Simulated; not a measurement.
Structure of CmAs:

```xyz
4
Lattice="4.8447 0.0000 0.0000 -2.4224 4.1957 0.0000 0.0000 0.0000 12.8714" Properties=species:S:1:pos:R:3 pbc="T T T"
Cm    0.0000    2.7971    3.2179
Cm    2.4224    1.3986    9.6536
As    0.0000    2.7971    9.6536
As    2.4224    1.3986    3.2179
```

Basis of the simulation: the end point of a relaxation at fixed volume with DFT PBE+U, scalar-relativistic, plane waves, PAW; the starting structure was generated, so it need not be a known form of this composition.

Q: Predict the first 3 clear peaks of the X-ray G(r) with σ = 0.07 Å, and name the atom pairs.

A: 1. 2.80 Å: Cm–As at 2.80 Å
2. 4.84 Å: Cm–Cm at 4.84 Å; As–As at 4.84 Å
3. 5.59 Å: Cm–As at 5.59 Å

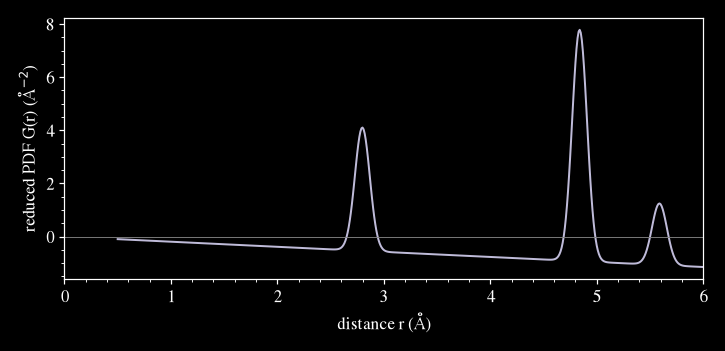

The curve is a calculated X-ray PDF: distances of the static structure, each pair weighted by the product of the atomic numbers (X-ray weights at Q = 0), broadened by Gaussians with σ = 0.07 Å, damped by exp(−(Q_damp r)²/2) with Q_damp = 0.020 Å⁻¹. There is no Q-range truncation.

The PBE+U fixed-volume relaxation behind this (4 atoms in its input) took 4 min of wall time on 2 threads (processor not recorded). The program was a development build.
